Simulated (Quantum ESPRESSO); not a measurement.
# Band gap under strain: 2H-WSSe monolayer

Runs of 2H-WSSe monolayer, by PBEsol in Quantum ESPRESSO; each point is a run of its own. Spin–orbit coupling is left out.

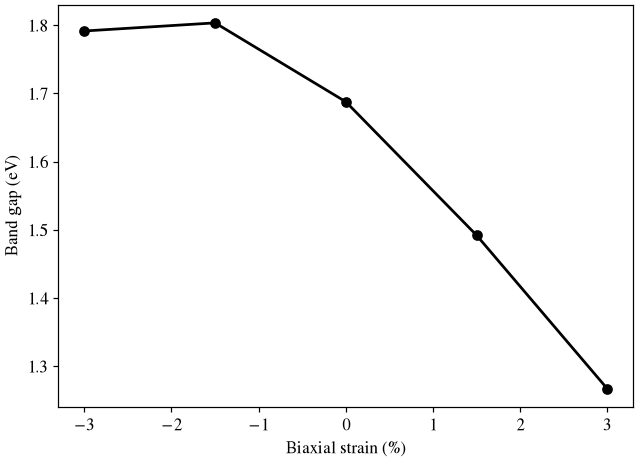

The gap is 1.69 eV in the starting cell, from which the strain counts, 1.79 eV at −3 % and 1.27 eV at +3 %. Among these cells the one at −1.5 % has the lowest energy, so the starting cell isn't quite the equilibrium of this functional. It is widest at -1.5 %. The gaps are taken between the mesh's k-points, so a finer mesh can make them a little smaller.

| Biaxial strain (%) | Band gap (eV) |
| --- | --- |
| −3 | 1.79 |
| −1.5 | 1.80 |
| 0 | 1.69 |
| 1.5 | 1.49 |
| 3 | 1.27 |

Values given without a source come from calculations.

Cost of the run (Quantum ESPRESSO, whole script of 5 runs, PBEsol, WSeS, k-mesh 12×12×1, cutoff 40 Ry): 12 min of wall time on 2 MPI ranks of Arm Neoverse N1, shared host.

[This study's Quantum ESPRESSO runs used version 7.5.]
